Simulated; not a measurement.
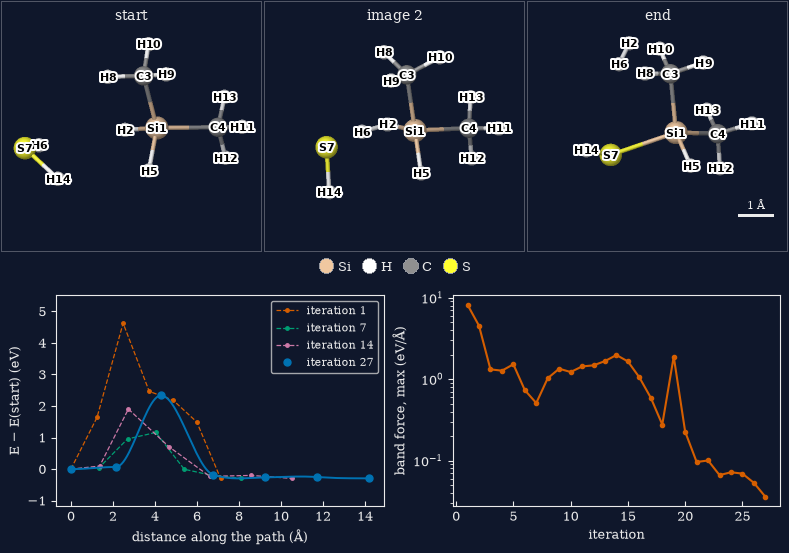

A nudged-elastic-band calculation for C2H10SSi, made up of C₂H₈Si and H2S. Images are numbered from 0 (start) to 6 (end). The plot follows the band through its iterations. A ball-and-stick model, seen from a free direction.

These are results of RKS BHLYP-D4/cc-pVDZ, not measurements. Run with 5 movable images; climbing image; force threshold 0.05 eV/Å; iteration limit 60; starting path through a guess of the saddle point.

Q: How did the profile develop, and is the result final?

A: The run is converged, with reservations. The band converged in 27 iterations. The largest component of the band force went from 8.2 to 0.036 eV/Å. The climbing image converged on the top of the path. Its vibrational analysis gives one imaginary mode (1166i cm⁻¹), as a transition state must have. The first iteration put the highest image at 4.63 eV. Forward barrier 2.34 eV, backward barrier 2.63 eV, with image 2 at the top; the reaction energy is −0.29 eV.

Limits of the set-up: the start holds two separate molecules, 2.7 Å apart at their closest, whose relative position is a soft coordinate.

Wall time of the runs: BHLYP-D4/cc-pVDZ vibrational analysis, 3.7 min; BHLYP-D4/cc-pVDZ path search (14 atoms), 8.6 min. They ran on 2 threads of Arm Neoverse V1. This isn't a like-for-like benchmark. The hosts were shared with other jobs. The program was a development build.
